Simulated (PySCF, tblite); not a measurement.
**CH11GeNSi2: geometry, infrared bands and NMR shifts**

Wanted: the infrared bands and NMR shifts of CH11GeNSi2 (`[SiH3][CH2][GeH2][NH][SiH3]`), by calculation.

The runs use tblite 0.8.0 and PySCF 2.14.0, with density-fitted response routines of our own; the level of theory stands in each step. All values are computed, except where a source is named. Atoms count from 0, in the outputs and in this text.

**1. The molecule as given**

16 atoms, charge 0, multiplicity 1; geometry from: force field or distance geometry start.

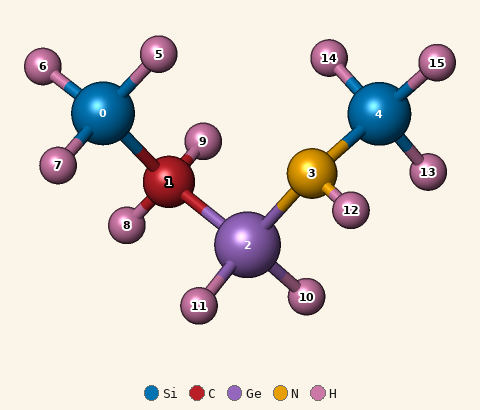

As it starts; silicon blue, carbon red, germanium purple, nitrogen amber, hydrogen pink, atoms numbered.

**2. Optimising the geometry with GFN2-xTB**

What the job is given:

```
{"job": {"kind": "relax", "xc": "GFN2-xTB", "basis": "xTB"}, "charge": 0, "multiplicity": 1}
Si     2.079900     0.146300     1.000400
C      1.139400    -1.014500    -0.131300
Ge     0.068200    -0.002800    -1.372200
N     -1.058700     1.192500    -0.469500
Si    -2.286400     0.209700     0.413600
H      1.104700     0.960200     1.759600
H      2.903200    -0.623700     1.929300
H      2.934200     1.034100     0.197300
H      1.873700    -1.645100    -0.683800
H      0.486900    -1.677600     0.492000
H     -0.791200    -0.970600    -2.240600
H      0.994900     0.807100    -2.303000
H     -1.574600     1.736000    -1.176700
H     -2.969000    -0.684800    -0.539300
H     -1.638900    -0.570300     1.464300
H     -3.274000     1.112400     1.034400
```

Run with:

```console
> OMP_NUM_THREADS=1 python probes_run.py task.json out
```

The driver reads the jobs from task.json and runs them one after another.

Standard output:

```text
step      E/eV     max force
  0    -437.04813    1.494
  1    -437.13225    1.041
  2    -437.17258    0.573
  3    -437.19414    0.501
  4    -437.22961    0.357
  5    -437.24216    0.386
  6    -437.25718    0.408
  7    -437.27495    0.375
  8    -437.29378    0.434
  9    -437.30973    0.344
 10    -437.32163    0.307
 11    -437.33055    0.287
 12    -437.33777    0.228
 13    -437.34300    0.176
 14    -437.34619    0.190
 15    -437.34897    0.189
 16    -437.35180    0.140
 17    -437.35522    0.122
 18    -437.35776    0.177
 19    -437.36091    0.201
 20    -437.36358    0.148
 21    -437.36565    0.108
 22    -437.36694    0.089
 23    -437.36799    0.077
 24    -437.36901    0.085
 25    -437.37006    0.098
 26    -437.37101    0.073
 27    -437.37169    0.063
 28    -437.37220    0.067
 29    -437.37274    0.081
 30    -437.37333    0.070
 31    -437.37380    0.056
 32    -437.37407    0.052
 33    -437.37428    0.044
 34    -437.37451    0.047
 35    -437.37477    0.037
 36    -437.37500    0.035
 37    -437.37518    0.036
 38    -437.37539    0.049
 39    -437.37569    0.068
 40    -437.37607    0.069
 41    -437.37639    0.045
 42    -437.37658    0.040
 43    -437.37674    0.040
 44    -437.37695    0.050
 45    -437.37721    0.047
 46    -437.37743    0.036
 47    -437.37758    0.034
 48    -437.37772    0.032
 49    -437.37787    0.038
 50    -437.37800    0.034
 51    -437.37806    0.015
 52    -437.37808    0.014
 53    -437.37810    0.015
 54    -437.37814    0.028
 55    -437.37820    0.039
 56    -437.37828    0.037
 57    -437.37834    0.020
 58    -437.37838    0.017
 59    -437.37843    0.023
 60    -437.37851    0.040
 61    -437.37863    0.050
 62    -437.37875    0.038
 63    -437.37883    0.020
 64    -437.37887    0.017
 65    -437.37891    0.027
 66    -437.37898    0.037
 67    -437.37911    0.036
 68    -437.37924    0.027
 69    -437.37936    0.023
 70    -437.37945    0.031
 71    -437.37951    0.030
 72    -437.37957    0.023
 73    -437.37963    0.023
 74    -437.37971    0.030
 75    -437.37979    0.033
 76    -437.37986    0.023
 77    -437.37989    0.016
 78    -437.37991    0.013
 79    -437.37994    0.020
 80    -437.37999    0.027
 81    -437.38005    0.024
 82    -437.38009    0.014
 83    -437.38011    0.011
 84    -437.38013    0.013
 85    -437.38015    0.013
 86    -437.38020    0.018
 87    -437.38025    0.020
 88    -437.38030    0.018
 89    -437.38033    0.014
 90    -437.38037    0.014
 91    -437.38042    0.025
 92    -437.38048    0.032
 93    -437.38056    0.031
 94    -437.38062    0.023
 95    -437.38065    0.011
 96    -437.38067    0.013
 97    -437.38069    0.018
 98    -437.38072    0.020
 99    -437.38076    0.020
100    -437.38079    0.015
101    -437.38080    0.006
```

Relaxation path: (not every step is listed)

```csv
step,energy from step 0 (eV),largest force (eV/Å)
0,0.0000,1.4939
1,-0.0841,1.0414
2,-0.1244,0.5727
3,-0.1460,0.5014
4,-0.1815,0.3573
5,-0.1940,0.3855
6,-0.2090,0.4082
7,-0.2268,0.3751
8,-0.2457,0.4336
16,-0.3037,0.1404
24,-0.3209,0.0847
32,-0.3259,0.0525
40,-0.3279,0.0691
48,-0.3296,0.0321
56,-0.3302,0.0373
64,-0.3307,0.0171
72,-0.3314,0.0225
80,-0.3319,0.0270
88,-0.3322,0.0182
96,-0.3325,0.0131
97,-0.3326,0.0182
98,-0.3326,0.0202
99,-0.3326,0.0202
100,-0.3327,0.0147
101,-0.3327,0.0059
```

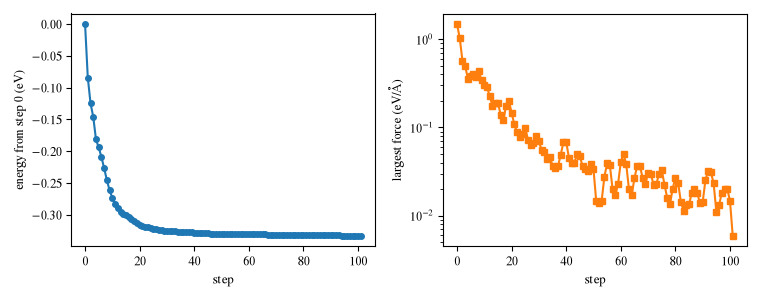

Energy and force, step by step.

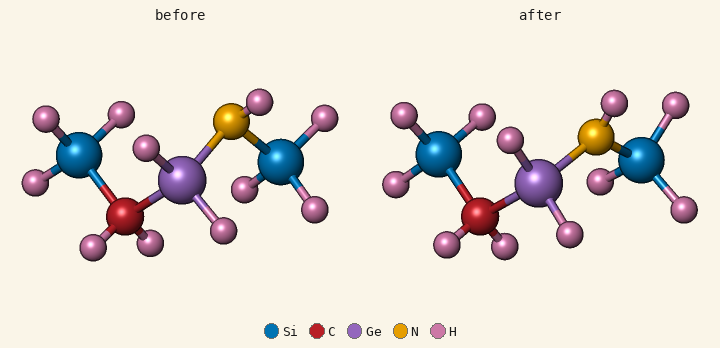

The geometry before (left) and after (right).

Close pairs (by a distance rule), those that changed most:

```csv
bond,before (Å),after (Å),change (Å)
N3–Si4,1.804,1.728,-0.075
Ge2–N3,1.874,1.825,-0.050
C1–Ge2,1.926,1.963,+0.037
Ge2–H10,1.559,1.524,-0.034
Ge2–H11,1.543,1.512,-0.031
C1–H9,1.120,1.090,-0.030
C1–H8,1.114,1.090,-0.025
Si0–C1,1.874,1.899,+0.024
```

The final coordinates are the input of the step that follows.

**3. Infrared spectrum with GFN2-xTB**

What the job is given:

```
{"job": {"kind": "ir", "xc": "GFN2-xTB", "basis": "xTB"}, "charge": 0, "multiplicity": 1}
Si     2.031693     0.148647     1.062181
C      1.207969    -1.016329    -0.190438
Ge     0.107165    -0.063636    -1.507291
N     -1.205167     0.870647    -0.650132
Si    -2.351828     0.233883     0.475522
H      1.028806     0.890237     1.825428
H      2.835510    -0.673157     1.976986
H      2.914490     1.079604     0.351049
H      1.968994    -1.590276    -0.718930
H      0.577101    -1.735619     0.331063
H     -0.509718    -1.029438    -2.512323
H      0.864826     0.976125    -2.301356
H     -1.515436     1.693102    -1.141962
H     -3.266655    -0.749185    -0.125470
H     -1.593055    -0.420088     1.543706
H     -3.102292     1.394428     0.956277
```

Standard output:

```text
mode    cm-1     km/mol
  1      51.4      0.19
  2      54.8      0.24
  3      92.0      0.11
  4     105.5      0.60
  5     124.2      0.84
  6     149.9      0.29
  7     206.4      5.84
  8     308.7     75.50
  9     417.3     50.98
 10     481.1     10.84
 11     490.7      7.37
 12     508.1     19.38
 13     567.9     41.53
 14     599.6     23.72
 15     618.9     36.52
 16     658.0     46.75
 17     671.7    288.09
 18     719.4    399.66
 19     753.1    184.36
 20     762.2     38.31
 21     780.8    226.92
 22     785.0    138.05
 23     796.0    586.77
 24     804.9    216.68
 25     821.0    324.31
 26     836.7    200.11
 27     920.9    159.99
 28     993.9      3.43
 29    1097.4     80.18
 30    1146.7    155.80
 31    1431.8      0.54
 32    1811.0    456.44
 33    1921.5    463.10
 34    2172.9    427.50
 35    2217.7    363.04
 36    2229.7    228.57
 37    2235.4    279.61
 38    2250.1    383.68
 39    2271.4    255.45
 40    2965.0     46.96
 41    2974.6     20.37
 42    3457.5      1.48
```

Hardware: 1 thread of Arm Neoverse N1, shared host.

Which atoms move in the most intense modes:

```
cm⁻¹  km/mol                                atoms
 719   399.7  H11 31 %, C1 17 %, H9 13 %, H8 12 %
 796   586.8  H6 27 %, H5 18 %, Si0 15 %, H7 14 %
 821   324.3         H14 40 %, H13 37 %, H15 14 %
1811   456.4                             H10 92 %
1922   463.1                             H11 92 %
2173   427.5                             H13 94 %
2218   363.0                              H6 97 %
2250   383.7                             H15 93 %
```

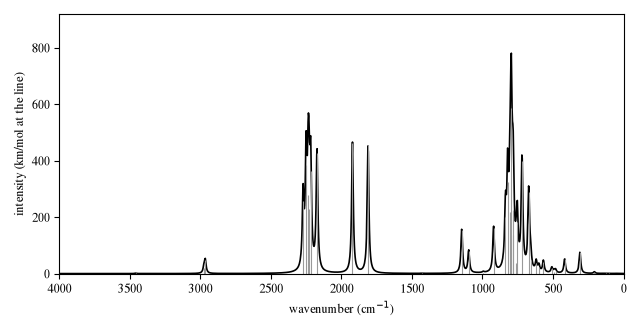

The infrared spectrum from these modes, unscaled. Lines are broadened to a width of 14 cm⁻¹ (Lorentzian).

**4. Nuclear shieldings: PBE0/pcSseg-1**

The job, as its differences from that of step 3:

```diff
@@ -1,2 +1,2 @@
-{"job": {"kind": "ir", "xc": "GFN2-xTB", "basis": "xTB"}, "charge": 0, "multiplicity": 1}
+{"job": {"kind": "nmr", "xc": "PBE0", "basis": "pcSseg-1"}, "charge": 0, "multiplicity": 1}
 Si     2.031693     0.148647     1.062181
```

With the program's defaults for keys left out, this is: GIAO PBE0/pcSseg-1 NMR shielding, non-relativistic, gas phase.

Standard output:

```text
coarse grid: 57736 points
cycle   1  E = -2754.5069123680  dE = -6.095e-01  |g| = 9.780e-01  |ddm| = 3.600e+00
cycle   2  E = -2754.4230329014  dE =  8.388e-02  |g| = 1.120e+00  |ddm| = 1.207e+00
cycle   3  E = -2754.5953716862  dE = -1.723e-01  |g| = 1.641e-01  |ddm| = 8.544e-01
cycle   4  E = -2754.6006914610  dE = -5.320e-03  |g| = 6.256e-02  |ddm| = 1.719e-01
cycle   5  E = -2754.6013100053  dE = -6.185e-04  |g| = 8.579e-03  |ddm| = 5.121e-02
cycle   6  E = -2754.6013268299  dE = -1.682e-05  |g| = 3.036e-03  |ddm| = 1.084e-02
cycle   7  E = -2754.6013289285  dE = -2.099e-06  |g| = 6.128e-04  |ddm| = 2.854e-03
final grid: 118184 points
cycle   8  E = -2754.6013970318  dE = -4.700e-08  |g| = 6.661e-04  |ddm| = 2.088e-03
cycle   9  E = -2754.6013969696  dE =  6.227e-08  |g| = 8.639e-04  |ddm| = 1.298e-03
cycle  10  E = -2754.6013971313  dE = -1.617e-07  |g| = 8.230e-05  |ddm| = 7.266e-04
cycle  11  E = -2754.6013971328  dE = -1.519e-09  |g| = 2.214e-05  |ddm| = 9.474e-05
cycle  12  E = -2754.6013971329  dE = -8.640e-11  |g| = 3.336e-06  |ddm| = 1.851e-05
converged SCF energy = -2754.6013971329

GIAO shielding tensors (ppm)
atom      isotropic    diamagn.    paramagn.     s11        s22        s33       span
  0 Si     423.483     879.590    -456.108    398.088    407.600    464.760     66.672
  1 C      197.622     256.330     -58.709    188.436    197.990    206.438     18.002
  2 Ge    1389.582    2755.795   -1366.213   1268.787   1381.043   1518.916    250.129
  3 N      276.308     324.844     -48.535    249.888    261.909    317.128     67.240
  4 Si     406.193     880.284    -474.091    357.242    389.341    471.996    114.754
  5 H       27.531      29.948      -2.417     23.171     27.554     31.868      8.697
  6 H       27.506      28.494      -0.988     23.745     24.982     33.791     10.045
  7 H       27.761      29.179      -1.418     24.058     25.915     33.311      9.253
  8 H       31.892      30.358       1.534     25.910     28.571     41.196     15.286
  9 H       31.179      33.086      -1.907     26.004     29.000     38.534     12.530
 10 H       26.500      29.136      -2.636     19.367     21.669     38.463     19.096
 11 H       27.043      29.834      -2.790     20.850     21.941     38.339     17.490
 12 H       32.466      32.499      -0.033     21.895     28.939     46.564     24.669
 13 H       26.944      29.216      -2.272     23.143     24.632     33.057      9.914
 14 H       27.102      31.268      -4.166     22.638     27.372     31.295      8.656
 15 H       26.917      29.175      -2.258     23.235     24.679     32.839      9.604
```

Wall time 62 s (1 thread of Arm Neoverse N1, shared host); peak memory 0.96 GiB.

The references, computed at this level on geometries of the same kind, shield at (ppm): 1H TMS 31.72, 13C TMS 186.9, 29Si TMS 349.2, 15N NH3 267.7, 73Ge GeMe4 1331. Their shielding less the atom's gives the shift. The references are single molecules in the gas phase, so shifts against H2O, NH3, PH3, H3PO4 or CFCl3 are not on the usual liquid scales and can be off by tens of ppm. Atoms listed in one row are averaged.

| atoms | environment | σ (ppm) | δ (ppm) |
| --- | --- | --- | --- |
| C1 | sp3 CH2 bonded to Ge and Si | 197.6 | -10.7 |
| H10, H11 | hydrogen on a germanium bonded to C, N | 26.77 | 4.95 |
| H13, H14, H15 | hydrogen on a silicon bonded to N | 26.99 | 4.73 |
| H5, H6, H7 | hydrogen on a silicon bonded to C | 27.60 | 4.12 |
| H8, H9 | hydrogen on an sp3 CH2 bonded to Ge and Si | 31.54 | 0.18 |
| H12 | hydrogen on a nitrogen bonded to Ge, Si | 32.47 | -0.75 |
| Si4 | silicon bonded to N, 3 H | 406.2 | -57.0 |
| Si0 | silicon bonded to C, 3 H | 423.5 | -74.3 |
| Ge2 | germanium bonded to C, N, 2 H | 1390 | -59 |
| N3 | nitrogen bonded to Ge, Si, H | 276.3 | -8.6 |

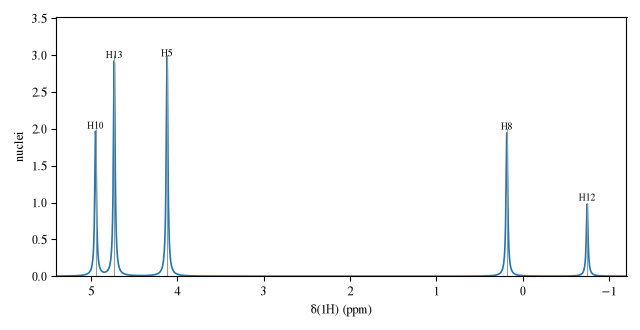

1H lines at the computed shifts, without couplings. Lines are broadened to a width of 0.02 ppm (Lorentzian).

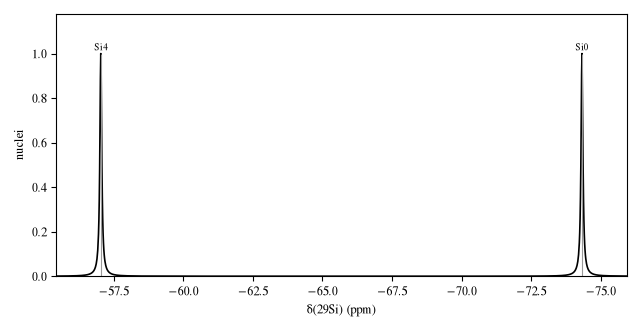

29Si lines at the computed shifts, without couplings. Lines are broadened to a width of 0.08 ppm (Lorentzian).

Charges from the same density, by scheme (e):

| atoms | Mulliken | IAO | Hirshfeld | ESP fit |
| --- | --- | --- | --- | --- |
| Si0 | 0.51 | 0.61 | 0.31 | 0.40 |
| C1 | -0.80 | -0.80 | -0.24 | -0.49 |
| Ge2 | 0.62 | 0.76 | 0.38 | 0.52 |
| N3 | -0.89 | -0.91 | -0.34 | -0.77 |
| Si4 | 0.62 | 0.75 | 0.34 | 0.49 |

Hirshfeld charges:

Si0 0.31; C1 -0.24; Ge2 0.38; N3 -0.34; Si4 0.34; H5 -0.07; H6 -0.08; H7 -0.08; H8 0.04; H9 0.04; H10 -0.09; H11 -0.07; H12 0.11; H13 -0.09; H14 -0.08; H15 -0.08

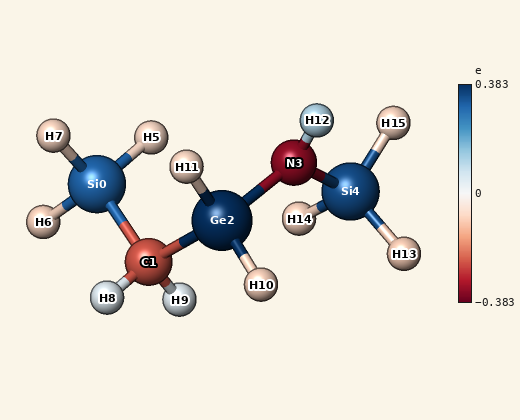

Hirshfeld charges, as colours on the atoms.

Mayer bond orders: Si0–C1 0.89, C1–Ge2 0.97, Ge2–N3 0.82, N3–Si4 0.99.

The fields below are evaluated on a grid from the run's orbitals.

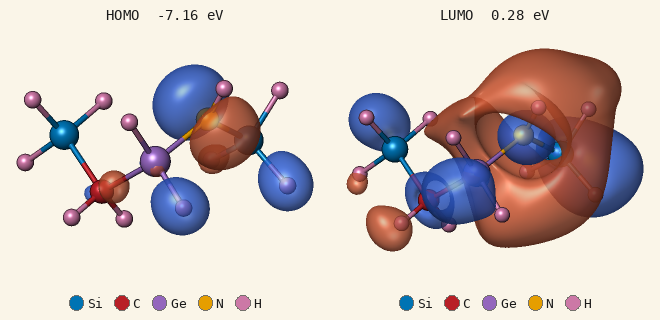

Frontier orbitals at PBE0/pcSseg-1; each surface holds 70 % of the orbital's density, blue and red mark the sign.

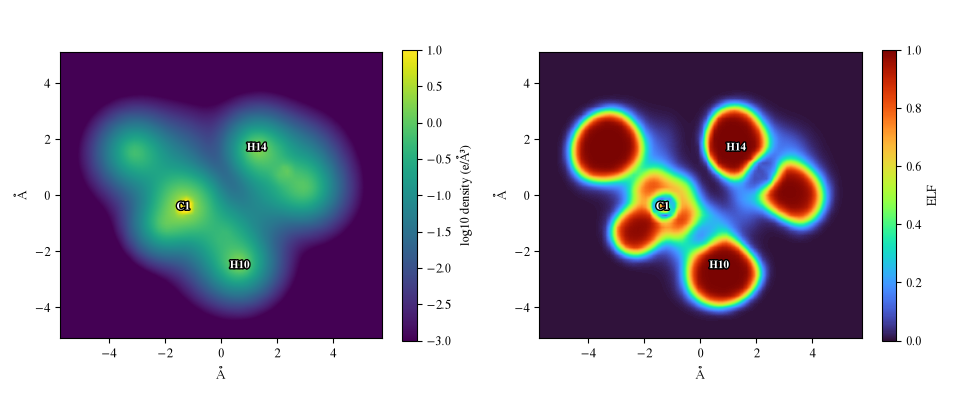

Density (left) and ELF (right) in a plane through or near 3 of the atoms.

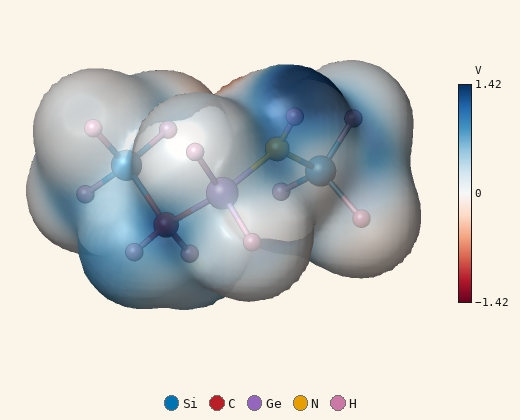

Electrostatic potential on the surface of density 0.002 e/bohr³; red is low, blue high. It runs from -0.78 V near N3 to 1.42 V near H12.

**5. What came out**

```
                                                              quantity                              value
                             strongest single infrared mode (GFN2-xTB)               796 cm⁻¹, 587 km/mol
                                          zero-point energy (GFN2-xTB)                      64.7 kcal/mol
                                13C shifts against TMS (PBE0/pcSseg-1)                          -10.7 ppm
1H shifts against TMS (PBE0/pcSseg-1, means over atoms taken as alike)  4.95, 4.73, 4.12, 0.18, -0.75 ppm
                               29Si shifts against TMS (PBE0/pcSseg-1)                   -57.0, -74.3 ppm
                             73Ge shifts against GeMe4 (PBE0/pcSseg-1)                            -59 ppm
                                15N shifts against NH3 (PBE0/pcSseg-1)                           -8.6 ppm
                                 surface potential, least and greatest                 -0.78 V and 1.42 V
```

**Reading.** Over 101 steps the energy fell by 0.333 eV; of the close pairs, N3–Si4 changed most, 1.804 to 1.728 Å. No mode is imaginary among the 42: a minimum at this level. The strongest single mode, at 796 cm⁻¹, has its largest shares on H6, H5, Si0 and H7 (the list is cut at 4 atoms). Unscaled tight-binding wavenumbers are off by several per cent, some by more. Its intensities can rank the bands wrongly. At PBE0/pcSseg-1: The widest tensor belongs to Ge2: span 250 ppm, with a paramagnetic part of -1366 ppm. Spin-orbit coupling is left out, which matters for shieldings and couplings at and beside the heavy atoms.
